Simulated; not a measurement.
## Run report: LuRu2Si2, single-point calculation

- system: LuRu2Si2 (I4/mmm, 5 atoms in the cell)
- method: DFT PBEsol, scalar-relativistic, plane waves, PAW, no spin polarisation

It belongs to a series of runs on one base structure; here: bands on a fine mesh, Fermi surface. Figures and captions count atoms from 1; the log counts them from 0 in places.

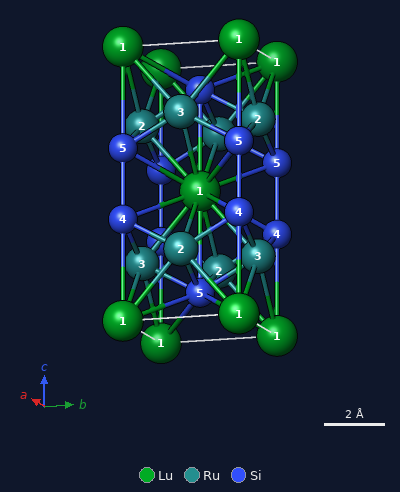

The input geometry (ball-and-stick view of the cell 2 times as large as that of the calculation, set on its symmetry axes, seen at an oblique angle; atoms are numbered from 1 in the order of the input). An atom can appear more than once, as a periodic image.

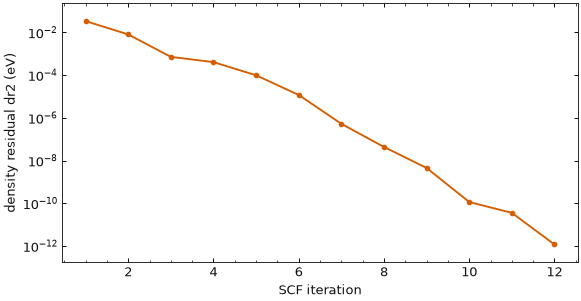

Convergence of the self-consistent field: density residual dr2 against the SCF iteration. The residual falls at every step.

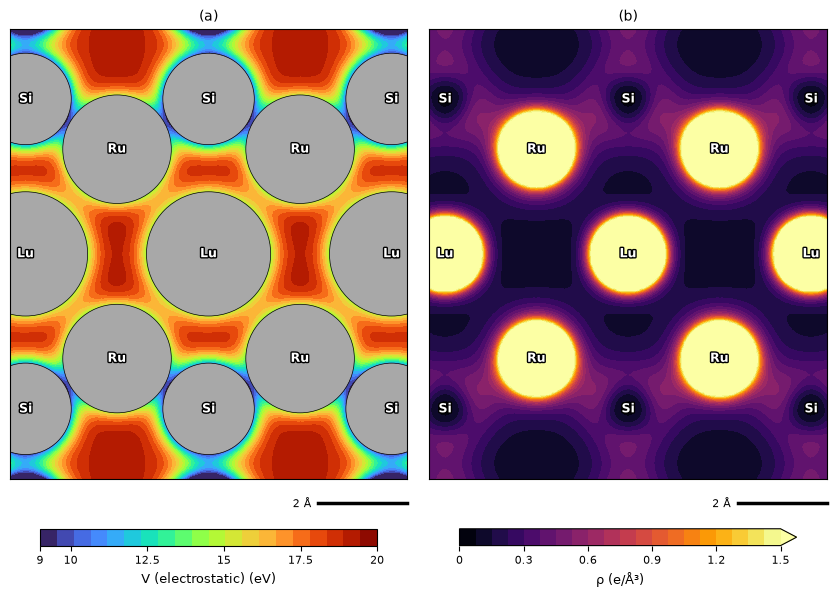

(a) electrostatic potential energy of an electron; (b) valence charge density (pseudo) on the (100) plane of the conventional cell. Grey discs, where drawn, cover atomic cores. The section cuts through Lu, Ru and Si sites. Si–Ru (2.35 Å): the density is about 0.61 e/Å³ at the midpoint. Lu–Ru (3.13 Å): ρ is about 0.19 e/Å³ halfway. Lu–Si (3.49 Å): the density is about 0.13 e/Å³ at the midpoint. Away from the nuclei the density in this plane falls to 0.08 e/Å³ at its lowest. Outside the cores the potential energy rises away from the atoms and is highest about 1.9 Å from the nearest atoms; outside the discs it spans about 10 eV, and its zero is arbitrary. Core electrons are frozen (PAW), so the fields are smoothed inside the atomic spheres.

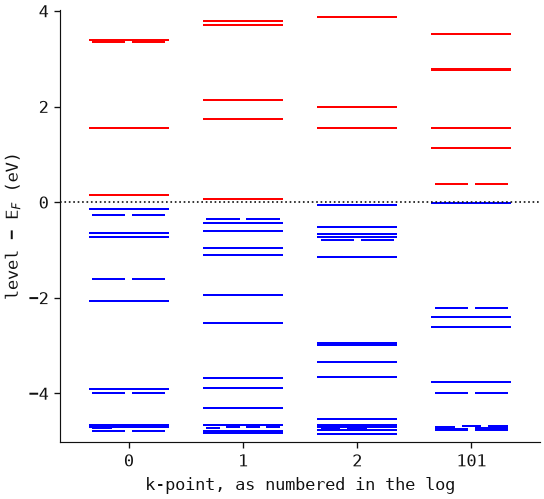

Kohn–Sham levels near the Fermi level (dotted) at the few k-points that the log prints; levels within 0.02 eV of each other stand side by side. The system is metallic on the full mesh.

The input and output of the run follow.

### The input
```yaml
crystal:
  lattice:
    - [-2.0626609357, 2.0626609357, 4.7184555336]
    - [2.0626609357, -2.0626609357, 4.7184555336]
    - [2.0626609357, 2.0626609357, -4.7184555336]
  atoms:
    - { symbol: Lu, position: [0.0, 0.0, 0.0] }
    - { symbol: Ru, position: [0.75, 0.25, 0.5] }
    - { symbol: Ru, position: [0.25, 0.75, 0.5] }
    - { symbol: Si, position: [0.3700623434, 0.3700623434, 0.0] }
    - { symbol: Si, position: [0.6299376566, 0.6299376566, 0.0] }
basis:
  ecutwfc: 420
  ecutrho_ratio: 4
kpoints:
  mp_grid: { grid: [10, 10, 10] }
hamiltonian:
  xc: pbesol
scf:
  occupations: { method: gaussian, width: 0.05 }
output:
  forces: true
  stress: true
  eigenvalues: true
  eigenstates:
    nscf_kmesh: { grid: [16, 16, 16] }
    de_dk: true
    e_range: [-2.5, 2.5]
  write_density: true
  write_potential: true
  elf: true
  volumetric_format: npy
```

Command:
```bash
dft run input.yaml --threads 8 --pin off --max-ram 15360MiB --backend cpu --events-out ev --progress --plain --runs-dir out
```

### Output
```
Engine: dft, x86_64-unknown-linux-gnu
Pseudopotentials: kind: paw
Pseudopotential: Lu, paw, valence charge 25, recommended cutoff 420 eV (normal), Lu.paw
Pseudopotential: Ru, paw, valence charge 16, recommended cutoff 420 eV (normal), Ru.paw
Pseudopotential: Si, paw, valence charge 4, recommended cutoff 420 eV (normal), Si.paw
Functional definition: PBEsol
  exchange = pbesol_x
  correlation = pbesol_c
Crystal: 5 atoms, lattice volume = 80.300 Å³
Basis set: ecut = 420 eV, 1587 PW (Γ), exchange–correlation on 80×80×80 points (8 copies of the dense FFT grid, shifted against one another)
Bands: 39, of which v1, the nominal top of the filled ones, is band 33 counted from 1 (32 counted from 0)
Symmetry: 16 space group operations
Space group: I4/mmm (ITA 139), of the structure as read, at distance tolerance 4.3e-5 Å
k-points: 102 of 1000
Non-local potential: Lu, projectors of the file, l = 0: 3, l = 1: 2, l = 2: 2, l = 3: 3
Non-local potential: Ru, projectors of the file, l = 0: 3, l = 1: 2, l = 2: 2, l = 3: 1
Non-local potential: Si, projectors of the file, l = 0: 2, l = 1: 2, l = 2: 2
PAW form: soft (Blöchl's): semilocal exchange-correlation on the pseudo side does not see the compensation charge
PAW frozen core: Lu, regenerated for the run's functional, and the local potential with it (the file was generated under x = pbe(κ = 0.804, μ = 0.2195149727645171), c = pbe(β = 0.06672455060314922))
PAW frozen core: Ru, regenerated for the run's functional, and the local potential with it (the file was generated under x = pbe(κ = 0.804, μ = 0.2195149727645171), c = pbe(β = 0.06672455060314922))
PAW frozen core: Si, regenerated for the run's functional, and the local potential with it (the file was generated under x = pbe(κ = 0.804, μ = 0.2195149727645171), c = pbe(β = 0.06672455060314922))
PAW one-centre angular grid: Lu, 590 points (default); XC on 64 Gauss nodes
PAW one-centre angular grid: Ru, 590 points (default); XC on 64 Gauss nodes
PAW one-centre angular grid: Si, 110 points (default); XC on 64 Gauss nodes
Initial density: superposition of atomic densities (neutral atoms: chi_scale 0, normalization atom), corrected by the library's trained network
Initial wavefunctions: pseudopotential atomic-orbital guess
Functional: x = pbesol(κ = 0.804, μ = 0.12345679012345678), c = pbesol(β = 0.046)
SCF iter   1: F=—  HF=-27491.913262 eV  |F-HF|=—  |Δ(HF+E_count)|=         —  Δρ=6.69e-3  dr2=3.42e-2  ethr=1.77e-3  ⟨swp⟩=7.5  Hψ=18745  notcnv=0  defer=2
preconditioner: auto → Kerker (q_TF=auto, 2.634 Å⁻¹)  [metal: Δε(μ)=0.026 eV  Ē_g=9.670 eV  σ=0.050 eV  W_gap=0.28  n_scr=30 (ndim 8)  ℏωp=28.4 eV  f_vac=0.000  D(μ)=2.54/eV (n_scr^D=14)]
SCF iter   2: F=—  HF=-27491.902059 eV  |F-HF|=—  |Δ(HF+E_count)|=   1.12e-2  Δρ=3.06e-3  dr2=8.11e-3  ethr=5.27e-5  ⟨swp⟩=2.7  Hψ=8534  notcnv=0  defer=69
SCF iter   3: F=—  HF=-27491.900606 eV  |F-HF|=—  |Δ(HF+E_count)|=   1.45e-3  Δρ=9.04e-4  dr2=7.24e-4  ethr=1.25e-5  ⟨swp⟩=2.0  Hψ=6377  notcnv=0  defer=69
SCF iter   4: F=—  HF=-27491.900282 eV  |F-HF|=—  |Δ(HF+E_count)|=   3.24e-4  Δρ=5.89e-4  dr2=4.10e-4  ethr=1.11e-6  ⟨swp⟩=3.0  Hψ=7623  notcnv=0  defer=69
SCF iter   5: F=—  HF=-27491.900148 eV  |F-HF|=—  |Δ(HF+E_count)|=   1.33e-4  Δρ=2.59e-4  dr2=9.92e-5  ethr=6.31e-7  ⟨swp⟩=2.2  Hψ=6414  notcnv=0  defer=69
SCF iter   6: F=—  HF=-27491.900125 eV  |F-HF|=—  |Δ(HF+E_count)|=   2.34e-5  Δρ=1.16e-4  dr2=1.19e-5  ethr=1.53e-7  ⟨swp⟩=2.0  Hψ=6236  notcnv=0  defer=69
SCF iter   7: F=—  HF=-27491.900125 eV  |F-HF|=—  |Δ(HF+E_count)|=   9.46e-8  Δρ=1.97e-5  dr2=5.31e-7  ethr=1.84e-8  ⟨swp⟩=2.0  Hψ=6897  notcnv=0  defer=69
SCF iter   8: F=—  HF=-27491.900125 eV  |F-HF|=—  |Δ(HF+E_count)|=   7.64e-8  Δρ=7.09e-6  dr2=4.38e-8  ethr=8.17e-10  ⟨swp⟩=2.1  Hψ=6997  notcnv=0  defer=69
SCF iter   9: F=—  HF=-27491.900125 eV  |F-HF|=—  |Δ(HF+E_count)|=   6.07e-9  Δρ=2.01e-6  dr2=4.54e-9  ethr=6.74e-11  ⟨swp⟩=2.3  Hψ=7053  notcnv=0  defer=69
SCF iter  10: F=—  HF=-27491.900125 eV  |F-HF|=—  |Δ(HF+E_count)|=   1.47e-9  Δρ=3.82e-7  dr2=1.16e-10  ethr=6.98e-12  ⟨swp⟩=2.0  Hψ=6876  notcnv=0  defer=69
SCF iter  11: F=—  HF=-27491.900125 eV  |F-HF|=—  |Δ(HF+E_count)|=  7.28e-12  Δρ=1.57e-7  dr2=3.60e-11  ethr=1.00e-12  ⟨swp⟩=2.0  Hψ=6007  notcnv=0  defer=69
SCF iter  12: F=-27491.900125 eV  HF=-27491.900125 eV  |F-HF|=1.09e-11  |Δ(HF+E_count)|=  3.64e-12  Δρ=4.03e-8  dr2=1.19e-12  ethr=1.00e-12  ⟨swp⟩=12.8  Hψ=29813  notcnv=0
SCF 1 converged in 12 iterations: F = -27491.900125 eV  dr2 = 1.19e-12
  greatest PAW one-centre occupation: 0.999 electrons in one spin orbital (limit 2), on the Ru atom at site 2 (counted from 0), in its partial waves of l = 0
NSCF: frozen V_eff on 349 k-points
SCF converged after 12 iterations
Free energy (F): -27491.900125 eV
Harris-Foulkes:  -27491.900125 eV  (|F-HF|=1.09e-11)
Internal energy: -27491.897096 eV  (E = F + TS)
E sigma→0 (E₀):  -27491.898611 eV
Entropy (-TS):   -0.003029 eV (-0.606 meV/atom)
Fermi energy:    16.160667 eV
--- Per-component energies (eV) ---
  E_band       = -172.513236
  E_kinetic    = 1540.623296
  E_local      = -10374.329845  (includes V_loc(G=0)·N_el)
  E_nonlocal   = 1324.435507
  E_hartree    = 4136.793886
  E_xc         = -710.213888
  E_vxc        = -835.600858  (∫ρ·V_xc dr)
  E_paw        = -15053.023580  (= ΣΔE_a)
  E_vpaw       = -101.228821  (= ΣTr[D̂ρ^β])
  E_aug_tail   = -0.000319  (compensation charges beyond the density's cutoff)
  E_ewald      = -8357.944035
  E_core_change = 1.761881  (= ΣΔE_core)
  E_smearing   = -0.003029  (= −TS)
  E_closure    = 0.000000  (closes the sum)
  Σ components = -27491.900125   (vs F -27491.900125, Δ=0.00e0)
--- Forces (eV/Å), atoms counted from 1 ---
  atom   1  Lu     0.00000000     0.00000000    -0.00000000
  atom   2  Ru     0.00000000    -0.00000000     0.00000000
  atom   3  Ru     0.00000000    -0.00000000    -0.00000000
  atom   4  Si     0.00000000    -0.00000000     0.00155229
  atom   5  Si    -0.00000000    -0.00000000    -0.00155229
  max |Σ_I F_I| component: 5.20e-17 eV/Å
--- Stress (GPa, compression-positive) ---
       -1.698174       0.000000       0.000000
        0.000000      -1.698174       0.000000
        0.000000      -0.000000      -1.840197
  P = ⅓ Tr σ = -1.7455 GPa (-17.455 kbar)
--- Band table (eV; the first three rows and the last of 102) ---
  k-point 0: bands = ["-55.8126", "-55.7685", "-39.7753", "-26.0454", "-26.0454", "-25.8210", "-25.8055", "-25.8055", "-25.7624", "-10.4832", "-10.4832", "-10.3704", "5.5468", "8.7890", "10.4198", "11.3664", "11.3664", "11.4370", "11.4520", "11.4520", "11.4617", "11.5082", "12.1793", "12.1793", "12.2629", "14.0938", "14.5523", "14.5523", "15.4410", "15.5220", "15.8864", "15.8864", "16.0137", "16.3175", "17.7051", "19.5055", "19.5055", "19.5421", "20.2242"]
  k-point 1: bands = ["-55.8105", "-55.7706", "-39.7752", "-26.0489", "-26.0205", "-25.8322", "-25.8180", "-25.8031", "-25.7650", "-10.4878", "-10.4867", "-10.3701", "5.7235", "8.8721", "10.5874", "11.3360", "11.3819", "11.4379", "11.4535", "11.4563", "11.4575", "11.5078", "11.8483", "12.2633", "12.4846", "13.6392", "14.2100", "15.0552", "15.2032", "15.5510", "15.7286", "15.8090", "15.8097", "16.2351", "17.8910", "18.2901", "19.8559", "19.9513", "20.7694"]
  k-point 2: bands = ["-55.8049", "-55.7760", "-39.7748", "-26.0579", "-25.9549", "-25.9018", "-25.8101", "-25.7970", "-25.7721", "-10.4994", "-10.4959", "-10.3691", "6.1968", "9.0841", "10.7749", "11.3049", "11.4054", "11.4409", "11.4469", "11.4518", "11.4662", "11.5069", "11.6285", "12.5084", "12.8075", "13.1741", "13.2192", "15.0148", "15.3592", "15.3621", "15.4335", "15.4873", "15.6494", "16.0925", "17.7010", "18.1412", "20.0363", "20.6278", "21.2912"]
  k-point 101: bands = ["-55.8126", "-55.7685", "-39.7755", "-26.0456", "-26.0456", "-25.8202", "-25.8054", "-25.8054", "-25.7618", "-10.4814", "-10.4814", "-10.3817", "6.7552", "7.2376", "10.3900", "11.3954", "11.3954", "11.4201", "11.4381", "11.4586", "11.4776", "11.4776", "12.1722", "12.1722", "12.4013", "13.5475", "13.7535", "13.9452", "13.9452", "16.1441", "16.5371", "16.5371", "17.3025", "17.7046", "18.9185", "18.9452", "19.6873", "20.6299", "20.6299"]
--- Fermi surface from the table of eigenstates, both spin states counted (twice the sheets' area in a run without spin) ---
  How far the three rows differ hints at the mesh's error and does not bound it.
  reading                E - E_F (eV)   area (Å⁻²)  resistivity times mean free path along x, y, z (Ω·m²), under one mean free path over the surface
  by tetrahedra               -0.0047       23.792  1.5249e-15  1.5249e-15  9.7737e-16
  by the states' slopes       -0.0114       23.803  1.4961e-15  1.4961e-15  1.0010e-15
  on every second point        0.0180       23.840  1.5175e-15  1.5175e-15  9.7895e-16
```

### Summary

| quantity | value |
| --- | --- |
| outcome | converged |
| space group (tolerance 0.01 Å) | I4/mmm (139) |
| electrons treated | 65 |
| free energy | −27491.9001 eV |
| Fermi energy | 16.161 eV |
| gap on the k-point mesh | none (metallic) |
| pressure | −1.75 GPa |
| largest force (length of the vector) | 0.002 eV/Å |
| hardware | 8 threads of Intel Xeon (Granite Rapids), 32 GiB of memory available, shared host |
| wall time | 5 s (CPU time 37 s) |
| peak memory | 0.97 GiB |
